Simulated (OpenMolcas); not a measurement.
## Ag²⁺ complex: multiconfigurational calculation

Ag²⁺ with 6 ligands (F; octahedron, 2.255 Å), embedded in CsCaF3 by model potentials and point charges, whose field is part of the energies. Computed at this level: state-averaged SS-CASPT2, IPEA shift 0.25, imaginary shift 0.1 hartree, active space 9 electrons in the shell 4d, basis ANO-RCC-VTZP on the metal and ANO-RCC-VDZP on the ligands, DKH2 scalar Hamiltonian, spin-orbit coupling by RASSI with atomic mean-field integrals (OpenMolcas).

## The input
```
&GATEWAY
Basis set
Ag.ANO-RCC-VTZP.
Ag1 0.0 0.0 0.0 Angstrom
End of basis
Basis set
F.ANO-RCC-VDZP.
L1 2.255000 0.000000 0.000000 Angstrom
L2 0.000000 2.255000 0.000000 Angstrom
L3 0.000000 0.000000 2.255000 Angstrom
End of basis
Basis set
Ca.EMB-AIMP.Lopez-Moraza.10s7p.1s1p.ECP.CsCaF3.
PseudoCharge
* 3 symmetry-unique lattice sites within 7.6 angstrom
End of basis
Basis set
Cs.EMB-AIMP.Lopez-Moraza.0s.0s.ECP.CsCaF3.
PseudoCharge
* 16 symmetry-unique lattice sites within 7.6 angstrom
End of basis
Basis set
Ca.EMB-AIMP.Lopez-Moraza.0s.0s.ECP.CsCaF3.
PseudoCharge
* 6 symmetry-unique lattice sites within 7.6 angstrom
End of basis
Basis set
F.EMB-AIMP.Lopez-Moraza.0s.0s.ECP.CsCaF3.
PseudoCharge
* 27 symmetry-unique lattice sites within 7.6 angstrom
End of basis
Symmetry
XYZ
AngMom=0.0 0.0 0.0
AMFI
RICD
XField
1537 Angstrom 0
* Evjen-weighted lattice charges
&SEWARD
&RASSCF
FileOrb=start.orb
Symmetry=1
Spin=2
nActEl=9 0 0
Inactive=24 24
Ras2=5 0
CIRoot=5 5 1
SDav=5
CIMx=300
Iter=150 100
PrWF=0.3
OrbListing=Nothing
MaxOrb=1
LevShft=1.0
>>> COPY $Project.JobIph JOB001
&RASSI
NrOfJobIphs=1 5
1 2 3 4 5
IphNames
JOB001
EJob
SpinOrbit
DIPRint=1.0
SOCoupling=1000.0
Subsets=2
Property=9
'ANGMOM' 1 'ANGMOM' 2 'ANGMOM' 3 'MLTPL  1' 1 'MLTPL  1' 2 'MLTPL  1' 3
'AMFI' 1 'AMFI' 2 'AMFI' 3
SOProperty=3
'ANGMOM' 1 'ANGMOM' 2 'ANGMOM' 3
>>> COPY JOB001 $Project.JobIph
&CASPT2
Multistate=5 1 2 3 4 5
NoMult
Frozen=12 12
IPEA=0.25
Imaginary=0.1
MaxIter=60
WThr=0.0 0.3 0.05
PrWF=0.5
NoMix
```

The file start.orb holds starting orbitals from an earlier step. A driver script formed the levels outside the program, from RASSI's spin-orbit matrix and the CASPT2 energies (for multi-state variants, the effective Hamiltonian), averaged over the components of each term or state. The log and the time are those of the CASPT2 step.

Hardware: 1 thread of Intel Xeon (Sapphire Rapids), 192 GiB of memory available, shared host.

Run as:
```bash
OMP_NUM_THREADS=1 MOLCAS_MEM=2457 MOLCAS_PROJECT=a pymolcas a.inp > a.log  # once for each step of the input, in one work folder
```

## The program's output (extracts)
```
--- CASPT2 ---
Orbital specifications:
      -----------------------

      Symmetry species                           1   2
                                                ag  au
      Frozen orbitals                           12  12
      Inactive orbitals                         12  12
      Active orbitals                            5   0
      Secondary orbitals                        61  62
      Deleted orbitals                           0   0
      Number of basis functions                 90  86
Type of calculation                        SS-CASPT2
      Fock operator                              state-specific
      IPEA shift                                 0.25
      Real shift                                 0.00
      Imaginary shift                            0.10
      The input orbitals will be transformed to quasi-canonical
Reference energy:       -5910.9331019307
      E2 (Non-variational):      -1.5173872087
      Shift correction:          -0.0009838912
      E2 (Variational):          -1.5183710999
      Total energy:           -5912.4514730306
      Residual norm:              0.0000005270
      Reference weight:           0.73881
      Contributions to the CASPT2 correlation energy
      Active & Virtual Only:         -0.2263934535
      One Inactive Excited:          -0.0824355420
      Two Inactive Excited:          -1.2085582132
Reference energy:       -5910.9331019307
      E2 (Non-variational):      -1.5174168997
      Shift correction:          -0.0009847413
      E2 (Variational):          -1.5184016410
      Total energy:           -5912.4515035717
      Residual norm:              0.0000005863
      Reference weight:           0.73878
      Contributions to the CASPT2 correlation energy
      Active & Virtual Only:         -0.2264228579
      One Inactive Excited:          -0.0824349739
      Two Inactive Excited:          -1.2085590679
::    CASPT2 Root  1     Total energy:  -5912.45147303
::    CASPT2 Root  2     Total energy:  -5912.45150357
::    CASPT2 Root  3     Total energy:  -5912.40273487
::    CASPT2 Root  4     Total energy:  -5912.40260972
::    CASPT2 Root  5     Total energy:  -5912.40272691
```

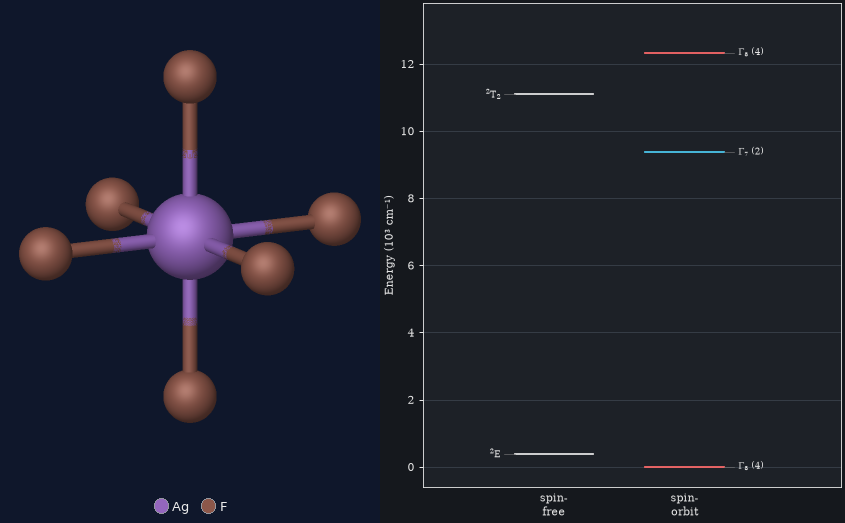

**Figure 1.** Ag²⁺ (4d⁹) as a dopant in CsCaF₃, a cluster with its 6 nearest F⁻ at 2.255 Å (octahedron) embedded in model potentials and point charges; the geometry was set, not optimised, and its levels. Labels give the representation in O, Td, D4 or D3 as the site allows (double group for half-integer spin) where it could be assigned and, in brackets, the degeneracy; spin-free states, where drawn, share the zero of the spin-orbit levels. The ground level is Γ₈, 4-fold degenerate, 100 % from states of spin multiplicity 2. The next level lies at 9,360 cm⁻¹ (Γ₇). The lowest spin-free state is ²E, from the free-ion D term; of the same spin there follows at 10,700 cm⁻¹ (²T₂) above it. A ligand-field fit to the spin-free states gives |10Dq| = 10,700 cm⁻¹.

## Results in brief

```tsv
quantity	value
outcome	converged
energy of the lowest spin-free term	−5912.45149 hartree
energy of the lowest spin-orbit level	−5912.45319 hartree
CASPT2 correlation energy	−1.5184 hartree
largest spread among components of a term	27.5 cm⁻¹
lowest reference weight	0.739
wall time	29 s
peak memory	0.4 GiB
```

## Notes

Limits: orbital doublet at a regular site, Jahn-Teller distortion not allowed for; the geometry is set by hand, with no relaxation.
